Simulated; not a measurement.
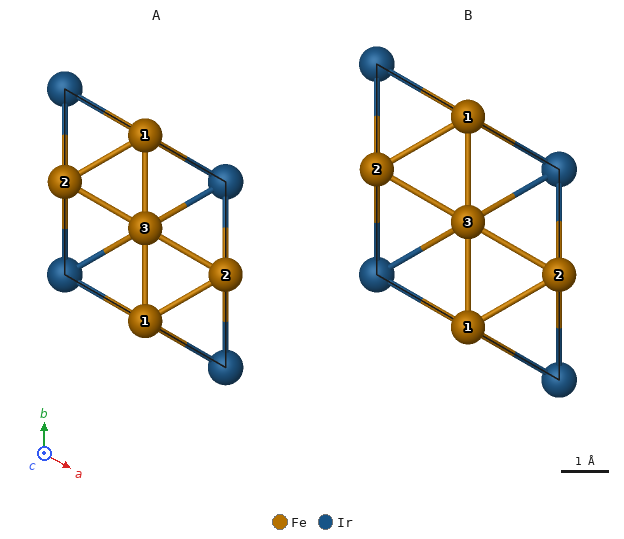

Two geometries of solid FeIr (a generated structure, set up in P6/mmm) (coarse preliminary run), drawn at one scale. One is the start of a relaxation, the other its converged end. A ball-and-stick model of the cell of the calculation, seen along the c axis.

The calculation used DFT PBE, scalar-relativistic, plane waves, PAW. Set-up: plane-wave cutoff 420 eV; k-point mesh 6 × 6 × 4; occupations gaussian; smearing width 0.1 eV; collinear spin; cell and atoms relaxed; force threshold 0.04 eV/Å; at most 70 steps.

Which geometry has the lower energy?

Structure B is the relaxed one. The largest moves relative to the cell, 0.21 Å, are those of Ir atoms. Fe stays in place. The volume changes by +45.3 %, with a = b 4.021 → 4.561 Å (+13.4 %), c 6.446 → 7.278 Å (+12.9 %). Some distances before and after: Ir–Ir 1.953 → 2.631 Å, Fe–Ir 2.235 → 2.633 Å, Fe–Fe 2.011 → 2.280 Å, Ir–Ir 2.247 → 2.324 Å. The space group stays P6/mmm (No. 191). After 8 accepted moves (10 points after the start) the energy has fallen by 2290 meV per atom. Largest force component: 33 eV/Å at the start, 0.0046 eV/Å at the end. Pressure: 119.16 GPa at the start and −0.05 GPa at the end. The SCF was repeated twice at an unchanged geometry on a basis and grid sized afresh for the cell, which shifted the energy by 45.4 meV per atom at most. The program noted that the starting moments weren't kept. The run may lie on a higher electronic state than the lowest, so the end point isn't shown to be the ground-state structure. The run took 5.4 min on 1 thread of AMD EPYC 7B13 (Zen 3), on a shared host, peak memory 1 GiB.
